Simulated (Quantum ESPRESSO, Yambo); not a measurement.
# A GW chain in Yambo: SnS2 (1T monolayer), part 2 of 2

Wanted: ground state, empty states, screening and self-energy for SnS2 (1T monolayer).

Quantum ESPRESSO 7.5 and Yambo 5.3.0; PBE and many-body steps on it, plane waves. Known limits of the many-body steps: not at the basis limit; no spin-orbit coupling.

So far. Step 3 (Bands along the symmetry lines): The gap is 1.564 eV, −0.064 eV from the run before at this level. Step 4 (Empty states on the mesh, 6×6×1 mesh, 100 bands): On this mesh the gap is 1.563 eV.

## Step 5: Conversion and set-up

This step: Yambo 5.3.0; conversion and set-up on PBE, plane waves, norm-conserving pseudopotentials.

The states are converted to the many-body program's format and the q mesh is built.

Command:

```console
$ (cd o/x.save; p2y > p2y.log; mv SAVE ../..); yambo > setup.log
```

The program printed:

```text
 Yambo, version 5.3.0

 [02] CORE Variables Setup
 =========================

  [02.01] Unit cells
  ==================

  Cell kind             :  HCP
  Atoms in the cell     :  Sn  S
  number of Sn atoms    :  1
  number of S  atoms    :  2

  List of atomic masses
  Mass of Sn    :  118.7100
  Mass of S     :  32.06000

  List of atomic coordinates    : [cc]
  Sn1       :   0.00000   0.00000  14.17295  order 1
  S1       : -0.41306E-09   4.0422       16.970      order 2
  S2       :   3.50068   2.02112  11.37561  order 3

  Alat factors          :   7.00137   6.06336  28.34589 [a.u.]
  Direct lattice volume :   1203.34    [a.u.]
  Direct lattice vectors:  A[ 1 ]  A[ 2 ]  A[ 3 ]
   A[ 1 ]:   1.0000      0.31166E-10   0.0000      [iru]
    7.0014      0.18897E-09   0.0000      [cc]
   A[ 2 ]: -0.500000  1.000000  0.000000  [iru]
  -3.500685  6.063364  0.000000  [cc]
   A[ 3 ]:  0.000000  0.000000  1.000000  [iru]
    0.00000   0.00000  28.34589  [cc]

  Recip. lattice volume :  0.206136 [a.u.]
  Recip. lattice vectors:  B[ 1 ]  B[ 2 ]  B[ 3 ]
   B[ 1 ]:  1.000000  0.500000  0.000000  [iku]
   0.897422  0.518127 -0.000000  [cc]
   B[ 2 ]: -0.31166E-10   1.0000       0.0000      [iku]
  -0.27969E-10   1.0363       0.0000      [cc]
   B[ 3 ]:  0.000000  0.000000  1.000000  [iku]
   0.000000 -0.000000  0.221661  [cc]

  [02.02] Symmetries
  ==================

  Inversion symmetry    : yes
  Spatial inversion     : yes
  Inversion index       :   7
  K-space Time-reversal : no
  Magnetic symmetries   : no
  Group table correct   : yes
  Symmetries units      :  [cc]

   [S  1]:   1.0000     -0.23836E-26   0.0000      0.69680E-16   1.0000       0.0000       0.0000       0.0000       1.0000
   [S  2]:   1.0000      0.53982E-10   0.0000      0.31167E-10  -1.0000       0.0000       0.0000       0.0000      -1.0000
   [S  3]: -0.500000  0.866025  0.000000 -0.866025 -0.500000  0.000000  0.000000  0.000000  1.000000
[...]
[S 11]:  0.500000  0.866025  0.000000  0.866025 -0.500000  0.000000  0.000000  0.000000  1.000000
   [S 12]:  0.500000 -0.866025  0.000000 -0.866025 -0.500000  0.000000  0.000000  0.000000  1.000000

  [02.03] Reciprocal space
  ========================

  nG shells         :   5603
  nG charge         :  125187
  nG WFs            :  18625
  nC WFs            :  15646
  G-vecs. in first 80 shells:  [ Number ]
     1    3    5    7    9   15   27   29   41
    53   55   67   79   81   93   95  101  113
   125  137  149  151  163  175  181  193  205
[...]
787   811   823   835   847   871   873   885
  ...
  Shell energy in first 80 shells:  [ mHa ]
[...]
4583.32      4604.33      4642.78      4688.71      4815.10      4832.20      4856.77      4930.47      4962.15
    5053.30      5120.23      5148.36      5225.27      5330.66      5352.01      5446.37      5527.54      5685.27
[...]
K/Q-points units:
  rlu = crystal or reduced units; cc = cartesian coordinates; iku = interal k-units

  K [1]          [rlu]:  0.000000  0.000000  0.000000
         WF components:  15641
  K [2]          [rlu]:  0.20630E-26  0.16667       0.0000
         WF components:  15646
  K [3]          [rlu]:  0.84079E-27  0.33333       0.0000
         WF components:  15634
  K [4]          [rlu]: -0.21499E-26 -0.50000       0.0000
         WF components:  15632
  K [5]          [rlu]:  0.166667  0.166667  0.000000
         WF components:  15636
  K [6]          [rlu]:  0.166667  0.333333  0.000000
         WF components:  15646
  K [7]          [rlu]:  0.333333  0.333333  0.000000
         WF components:  15642

  [02.05] Energies & Occupations
  ==============================

  [X] === General ===
  [X] Electronic Temperature                        :  0.000000  0.000000 [eV K]
  [X] Bosonic    Temperature                        :  0.000000  0.000000 [eV K]
  [X] Finite Temperature mode                       : no
  [X] El. density                                   :  0.19067E+24 [cm-3]
  [X] Fermi Level                                   : -1.472908 [eV]

  [X] === Gaps and Widths ===
  [X] Conduction Band Min                           :  1.563148 [eV]
  [X] Valence Band Max                              :  0.000000 [eV]
  [X] Filled Bands                                  :  17
  [X] Empty Bands                                   :   18  100
  [X] Direct Gap                                    :  1.797267 [eV]
  [X] Direct Gap localized at k                     :   4
  [X] Indirect Gap                                  :  1.563148 [eV]
  [X] Indirect Gap between kpts                     :   2   4
  [X] Last valence band width                       :  0.560806 [eV]
  [X] 1st conduction band width                     :  1.274000 [eV]

  E @ K [1]:  [eV]
  -128.7679  -84.5429  -84.5429  -84.5401  -20.7563  -20.7563  -20.7233  -20.7001
[...]
occ @ K [1]
[...]
E @ K [2]:  [eV]
[...]
occ @ K [2]
[...]
E @ K [3]:  [eV]
[...]
occ @ K [3]
[...]
E @ K [4]:  [eV]
[...]
occ @ K [4]
[...]
E @ K [5]:  [eV]
[...]
occ @ K [5]
[...]
E @ K [6]:  [eV]
[...]
occ @ K [6]
[...]
E @ K [7]:  [eV]
[...]
occ @ K [7]
[...]
0.000000  0.000000  0.000000  0.000000  0.000000  0.000000  0.000000  0.000000
   0.000000  0.000000  0.000000  0.000000  0.000000  0.000000  0.000000  0.000000

 [03] Transferred momenta grid and indexing
 ==========================================

 IBZ Q-points                                      :   7
 BZ  Q-points                                      :   36

 K/Q-points units:
 rlu = crystal or reduced units; cc = cartesian coordinates; iku = interal k-units

 Q [1]          [rlu]:  0.000000  0.000000  0.000000
 Q [2]          [rlu]:  0.13410E-16  0.16667       0.0000
 Q [3]          [rlu]:  0.26820E-16  0.33333       0.0000
 Q [4]          [rlu]: -0.40230E-16 -0.50000       0.0000
 Q [5]          [rlu]:  0.166667  0.166667  0.000000
 Q [6]          [rlu]:  0.166667  0.333333  0.000000
 Q [7]          [rlu]:  0.333333  0.333333  0.000000

  [03.01] X indexes
  =================

   [03.01.01] Sigma indexes
   ========================

 [06] Game Over & Game summary
```

Hardware: 1 MPI rank of Arm Neoverse V1, shared host.

## Step 6: Screening and self-energy, 6×6×1 mesh, 100 bands, screening to 108.8 eV

G0W0 replaces the xc potential by the self-energy, built once from these orbitals. Only a window of levels is corrected, while the sums run over the empty bands that the input names.

This step: G0W0 on PBE, plane waves, norm-conserving pseudopotentials.

gw1.in reads:

```
HF_and_locXC
gw0
dyson
ppa
em1d
rim_cut
rim_w
RandQpts= 3000000
RandGvec= 100 RL
CUTGeo= "slab z"
RandGvecW= 9 RL
EXXRLvcs= 84 Ry
VXCRLvcs= 336 Ry
Chimod= "HARTREE"
% BndsRnXp
 1 | 100 |
%
NGsBlkXp= 8 Ry
% LongDrXp
 1 | 1 | 0 |
%
% GbndRnge
 1 | 100 |
%
DysSolver= "n"
ExtendOut
PPAPntXp= 27.21138 eV
% QPkrange
 1 | 7 | 10 | 22 |
%
```

Command:

```console
$ OMP_NUM_THREADS=1 mpirun -n 4 yambo -F gw1.in -J gw1 -C gw1 > gw1.log
```

The program printed:

```text
 Yambo, version 5.3.0

 [02] CORE Variables Setup
 =========================

  [... cell, symmetries and grids as in the set-up ...]

  [02.05] Energies & Occupations
  ==============================

  [X] === General ===
  [X] Electronic Temperature                        :  0.000000  0.000000 [eV K]
  [X] Bosonic    Temperature                        :  0.000000  0.000000 [eV K]
  [X] Finite Temperature mode                       : no
  [X] El. density                                   :  0.19067E+24 [cm-3]
  [X] Fermi Level                                   : -1.472908 [eV]

  [X] === Gaps and Widths ===
  [X] Conduction Band Min                           :  1.563148 [eV]
  [X] Valence Band Max                              :  0.000000 [eV]
  [X] Filled Bands                                  :  17
  [X] Empty Bands                                   :   18  100
  [X] Direct Gap                                    :  1.797267 [eV]
  [X] Direct Gap localized at k                     :   4
  [X] Indirect Gap                                  :  1.563148 [eV]
  [X] Indirect Gap between kpts                     :   2   4
  [X] Last valence band width                       :  0.560806 [eV]
  [X] 1st conduction band width                     :  1.274000 [eV]

 [03] Transferred momenta grid and indexing
 ==========================================

 IBZ Q-points                                      :   7
 BZ  Q-points                                      :   36

 K/Q-points units:
 rlu = crystal or reduced units; cc = cartesian coordinates; iku = interal k-units

 Q [1]          [rlu]:  0.000000  0.000000  0.000000
 Q [2]          [rlu]:  0.13410E-16  0.16667       0.0000
 Q [3]          [rlu]:  0.26820E-16  0.33333       0.0000
 Q [4]          [rlu]: -0.40230E-16 -0.50000       0.0000
 Q [5]          [rlu]:  0.166667  0.166667  0.000000
 Q [6]          [rlu]:  0.166667  0.333333  0.000000
 Q [7]          [rlu]:  0.333333  0.333333  0.000000

 [04] Coloumb potential Random Integration (RIM)
 ===============================================

 Performing RIM of v_slab

  [04.01] RIM initialization
  ==========================

  * Diagonal components only detected *

  8 x (sBL volume)        :  0.045808 [a.u.]
  sBZ random points       :  3000000
  Points outside the sBZ  :  24000829
  RL volume               :  0.206136 [a.u.]
  Integrated volume       :  0.206128 [a.u.]

  [04.02] RIM integrals
  =====================

  Gamma point sphere radius             :  0.040553 [a.u.]
  Points outside the sphere             :  2398884
  [Int_sBZ(q=0) 1/q^2]*(Vol_sBZ)^(-1/3) =:  7.515217
                                 should be <:  7.795600

  Summary of Coulomb integrals for non-metallic bands |Q|[au] RIM/Bare

  Q [1] 0.100000E-4 0.964033 * Q [2] 0.172709 1.010439
  Q [5] 0.299141 1.028269 * Q [3] 0.345418 1.025741
  Q [6] 0.456945 1.018321 * Q [4] 0.518127 1.014873
  Q [7] 0.598282 1.011508
  Non-periodic chartesian directions : none
  Optical renormalization            :  28.34589 [au]
  Polarizability dimension           : length

 [05] Coloumb potential CutOffslab
 =================================

 Cut directionsZ
 Slab Cutoff:Z
 Symmetry test passed : yes

 [06] Dipoles
 ============

  [06.01] Setup: observables and procedures
  =========================================

  [WARNING] [x,Vnl] slows the Dipoles computation. To neglect it rename the ns.kb_pp file

 [07] Dynamic Dielectric Matrix (PPA)
 ====================================

 [WR./gw1//ndb.pp]---------------------------------------------------------------
  Brillouin Zone Q/K grids (IBZ/BZ)                :    7   36    7   36
  RL vectors                                       :  18639 [WF]
  Coulomb cutoff potential                         : slab z
  Electronic Temperature                           :  0.000000 [K]
  Bosonic    Temperature                           :  0.000000 [K]
  PPA    diel. fun.  energies                      : Perdew, Burke & Ernzerhof(X)+Perdew, Burke & Ernzerhof(C)
  wavefunctions                                    : Perdew, Burke & Ernzerhof(X)+Perdew, Burke & Ernzerhof(C)
  Global Gauge                                     : length
  X matrix size                                    :   475
  X band range                                     :    1  100
  X e/h energy range                               : -1.000000 -1.000000 [eV]
  X Time ordering                                  : R
  X Hxc Kernel                                     : HARTREE
  X Drude frequency                                :  0.000000  0.000000
  X poles                                          :  100.0000 [o/o]
  RL vectors in the sum                            :  18639
  [r,Vnl] included                                 : yes
  Field direction                                  :  0.707107E-5  0.707107E-5   0.00000
  BZ energy Double Grid                            : no
  BZ energy DbGd points                            : 0
  BZ Q point size factor                           : -1.000000
  X Optical Averaged directions                    : none

 [08] Local Exchange-Correlation + Non-Local Fock
 ================================================

 [VXC] Plane waves :  125187
 [EXS] Plane waves :  15665

 QP @ state[ 1 ] K range:   1   7
 QP @ state[ 1 ] b range:  10  22

 [xc] Functional : Perdew, Burke & Ernzerhof(X)+Perdew, Burke & Ernzerhof(C)
 [xc] LIBXC used to calculate xc functional
  PP Number of Atomic Species                      :  2
  NLCC RL compoments                               :  125187
  PP Number of Atomic Species                      :  2
  NLCC RL compoments                               :  125187

 [xc] E_xc :  -22.34428 [Ha]
      E_xc :  -44.68856 [Ry]

  Local XC kind (lXC) : Perdew, Burke & Ernzerhof(X)+Perdew, Burke & Ernzerhof(C)
  Non-Local XC kind (nlXC) : Hartree-Fock

  Corrections @ K [1] :  [eV]
 <10|nlXC|10> = -21.06334 -0.16121E-16 <10|lXC|10> = -13.01482 -0.94408E-16
 <11|nlXC|11> = -21.20788 -0.22524E-16 <11|lXC|11> = -13.50237 -0.29503E-17
 <12|nlXC|12> = -17.16181 -0.27083E-17 <12|lXC|12> = -12.91566  0.44441E-29
 <13|nlXC|13> = -15.54416  0.20321E-16 <13|lXC|13> = -12.20248  0.28183E-30
 <14|nlXC|14> = -16.03819  0.40791E-18 <14|lXC|14> = -13.33300 -0.18882E-15
 <15|nlXC|15> = -16.03818 -0.32380E-17 <15|lXC|15> = -13.33299  0.37763E-15
 <16|nlXC|16> = -16.03824 -0.23053E-17 <16|lXC|16> = -13.56242  0.56645E-15
 <17|nlXC|17> = -16.03823  0.55841E-17 <17|lXC|17> = -13.56241 -0.39632E-29
 <18|nlXC|18> = -9.232948 -0.52384E-17 <18|lXC|18> = -12.72254 -0.23602E-16
 <19|nlXC|19> = -6.687443 -0.18713E-17 <19|lXC|19> = -10.93137 -0.18882E-15
[...]
Corrections @ K [2] :  [eV]
[...]
Corrections @ K [3] :  [eV]
[...]
Corrections @ K [4] :  [eV]
[...]
Corrections @ K [5] :  [eV]
[...]
Corrections @ K [6] :  [eV]
[...]
Corrections @ K [7] :  [eV]
[...]
<18|nlXC|18> = -9.288349  0.82323E-18 <18|lXC|18> = -13.14785  0.94408E-16
 <19|nlXC|19> = -6.438557 -0.17008E-17 <19|lXC|19> = -11.19902  0.23602E-16
 <20|nlXC|20> = -6.438555  0.56443E-19 <20|lXC|20> = -11.19902  0.94408E-16
 <21|nlXC|21> = -7.100564 -0.43304E-18 <21|lXC|21> = -12.72636  0.29480E-28
 <22|nlXC|22> = -4.225951 -0.95528E-18 <22|lXC|22> = -8.921585  0.47204E-16

  [08.01] Hartree-Fock occupations report
  =======================================

  [Hartree-Fock] === General ===
  [Hartree-Fock] Electronic Temperature             :  0.000000  0.000000 [eV K]
  [Hartree-Fock] Bosonic    Temperature             :  0.000000  0.000000 [eV K]
  [Hartree-Fock] Finite Temperature mode            : no
  [Hartree-Fock] El. density                        :  0.19067E+24 [cm-3]
  [Hartree-Fock] Fermi Level                        : -1.472908 [eV]

  [Hartree-Fock] === Gaps and Widths ===
  [Hartree-Fock] Conduction Band Min                :  4.971075 [eV]
  [Hartree-Fock] Valence Band Max                   : -2.493056 [eV]
  [Hartree-Fock] Filled Bands                       :  17
  [Hartree-Fock] Empty Bands                        :   18  100
  [Hartree-Fock] Direct Gap                         :  7.855063 [eV]
  [Hartree-Fock] Direct Gap localized at k          :   4
  [Hartree-Fock] Indirect Gap                       :  7.464131 [eV]
  [Hartree-Fock] Indirect Gap between kpts          :   2   4
  [Hartree-Fock] Last valence band width            :  1.125986 [eV]
  [Hartree-Fock] 1st conduction band width          :  1.698684 [eV]

 [09] Dyson equation: Newton solver
 ==================================

  [09.01] RIM-W interpolation
  ===========================

  [WARNING] RIM-W works only for 2D semiconductors with slab cutoff
  Found compatible q grid: 2D
  q_min[ 1 ]:  0.16667      0.16015E-11   0.0000     [rlu]
   0.166667  0.083333  0.000000 [iku]
  q_min[ 2 ]:  0.43907E-11  0.16667       0.0000     [rlu]
  -0.80364E-12  0.16667       0.0000     [iku]
  G-vectors :   9
  G-vectors loaded:   63
  Number of interpolated frequencies:  2

  Evaluating coefficients q = 0
  Evaluating coefficients q = 0

  [09.02] RIM-W integrals
  =======================

  8 x (sBL volume)        :  0.045808 [a.u.]
  sBZ random points       :  3000000
  Points outside the sBZ  :  24000829
  RL volume               :  0.206136 [a.u.]
  Integrated volume       :  0.206128 [a.u.]

  [09.03] RIM integrals
  =====================

  Comparison between head Wc = W - v averages: < Wc > [au] RIM-W/RIM

   < -Wc [Q = 1] > 0.287012E-1 0.269432E-4 * < -Wc [Q = 2] > 0.005041 0.004863
   < -Wc [Q = 3] > 0.958108E-3 0.940380E-3 * < -Wc [Q = 4] > 0.330958E-3 0.327312E-3
   < -Wc [Q = 5] > 0.001386 0.001358 * < -Wc [Q = 6] > 0.469721E-3 0.464971E-3
   < -Wc [Q = 7] > 0.228821E-3 0.227647E-3

  Comparison between head Wc = W - v averages: < Wc > [au] RIM-W/RIM

   < -Wc [G = 1,G`=0] > 0.287012E-1 0.269432E-4 * < -Wc [G = 2,G`=0] >-0.001883 0.000000
   < -Wc [G = 3,G`=0] >-0.001883 0.000000 * < -Wc [G = 4,G`=0] > 0.746124E-5  0.00000
   < -Wc [G = 5,G`=0] > 0.747896E-5  0.00000 * < -Wc [G = 6,G`=0] > 0.135948E-3  0.00000
   < -Wc [G = 7,G`=0] > 0.135928E-3  0.00000 * < -Wc [G = 8,G`=0] >-0.291925E-4  0.00000
   < -Wc [G = 9,G`=0] >-0.291909E-4  0.00000

 [10] G0W0 (W PPA)
 =================

 [  GW  ] Bands range     :    1  100
 [GW/PPA] G damping       :  0.100000 [eV]

 QP @ state[ 1 ] K range:   1   7
 QP @ state[ 1 ] b range:  10  22

  Sc/G bands                                       :    1  100
  Sc/G damping                                     :  0.100000 ev
  Sc bands terminator                              : no
  Sx RL components                                 :  15665

  QP @ state[ 1 ] K range                          :   1   7
  QP @ state[ 1 ] b range                          :  10  22
  GF energies kind                                 : Perdew, Burke & Ernzerhof(X)+Perdew, Burke & Ernzerhof(C)
  GF WF`s kind                                     : Perdew, Burke & Ernzerhof(X)+Perdew, Burke & Ernzerhof(C)
  Xs energies kind                                 : Perdew, Burke & Ernzerhof(X)+Perdew, Burke & Ernzerhof(C)
  Xs WF`s kind                                     : Perdew, Burke & Ernzerhof(X)+Perdew, Burke & Ernzerhof(C)

 [14] Game Over & Game summary
```

This step gave:

```yaml
g0w0_gap_on_the_mesh: 3.117 eV
starting_gap_on_the_mesh: 1.563 eV
k_of_the_valence_top: 0, 0.1667, 0
k_of_the_conduction_bottom: 0, -0.5, 0
least_direct_g0w0_gap_on_the_computed_points: 3.400 eV
z_at_the_valence_top: 0.7560
z_at_the_conduction_bottom: 0.7826
```

The gap on the mesh goes from 1.56 eV to 3.12 eV, a correction of +1.55 eV. The start differs from the 1.63 eV found before because the two sample other k points.

Limits: finite bands, cutoff and mesh; no spin-orbit coupling. v1 is the top filled band, c1 the lowest empty one. Levels before and after the correction, in eV, zero at the valence-band top of each column:

```tsv
	conduction bottom	valence top
Kohn-Sham	1.56	0.00
G0W0	3.12	0.00
```

```tsv
	level	energy (eV)
Kohn-Sham	(0 0.167 0) v3	-1.018
Kohn-Sham	(0 0.167 0) v2	-0.613
Kohn-Sham	(0 0.167 0) v1	0.000
Kohn-Sham	(0 0.167 0) c1	2.837
Kohn-Sham	(0 0.167 0) c2	4.634
Kohn-Sham	(0 0.167 0) c3	5.608
Kohn-Sham	(0 -0.5 0) v3	-1.901
Kohn-Sham	(0 -0.5 0) v2	-0.429
Kohn-Sham	(0 -0.5 0) v1	-0.234
Kohn-Sham	(0 -0.5 0) c1	1.563
Kohn-Sham	(0 -0.5 0) c2	4.796
Kohn-Sham	(0 -0.5 0) c3	6.413
G0W0	(0 0.167 0) v3	-1.112
G0W0	(0 0.167 0) v2	-0.844
G0W0	(0 0.167 0) v1	0.000
G0W0	(0 0.167 0) c1	4.515
G0W0	(0 0.167 0) c2	6.137
G0W0	(0 0.167 0) c3	7.165
G0W0	(0 -0.5 0) v3	-2.115
G0W0	(0 -0.5 0) v2	-0.613
G0W0	(0 -0.5 0) v1	-0.283
G0W0	(0 -0.5 0) c1	3.117
G0W0	(0 -0.5 0) c2	6.277
G0W0	(0 -0.5 0) c3	7.897
```

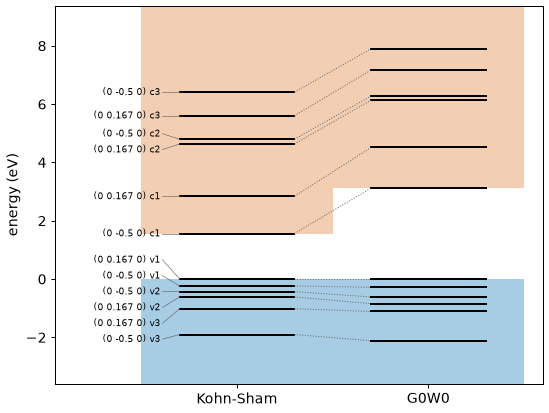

Levels before and after the correction. Shaded: valence and conduction bands.

## Step 7: Where the time went

Times are wall times on the hardware named with each run, good to a factor of about two.

```tsv
step	time	memory (GiB)
ground state	29 s	0.63
bands along the symmetry lines	18 s	0.48
empty states on the mesh	42 s	0.89
```

## Step 8: Summary of results

| Property | Result |
| --- | --- |
| PBE gap | 1.56 eV, indirect |
| G0W0 gap on the mesh | 3.12 eV |
| GW settings | 6×6×1 mesh, 100 bands, screening to 108.8 eV, Godby-Needs plasmon pole |
| known limits | not at the basis limit; no spin-orbit coupling |

**Reading.** G0W0 moves the gap on the mesh from 1.56 eV to 3.12 eV (+1.55 eV), with Z of 0.76 and 0.78 at the edges. The dearest step here is «screening and self-energy». Bands and cutoff are finite, so the gap is not at the basis limit. The miss can reach some tenths of an eV and take either sign; the mesh is an error of its own. The many-body steps are scalar-relativistic: spin-orbit coupling is not in them.

[Paths, hosts, dates, memory and timing lines, banners, echoed tables and standing remarks are left out of the program output.]

[Logs are printed without paths, hosts, clocks, repeated set-up lines and the standing remarks that a program may print on its own settings, such as how far it seeks lower states.]

[Runs of the session that timed out or met a known fault of the program may be left out.]

[Hosts, paths, dates, database ids (printed as entryN), source tags and the programs' standing remarks are cut or masked in the printed files.]
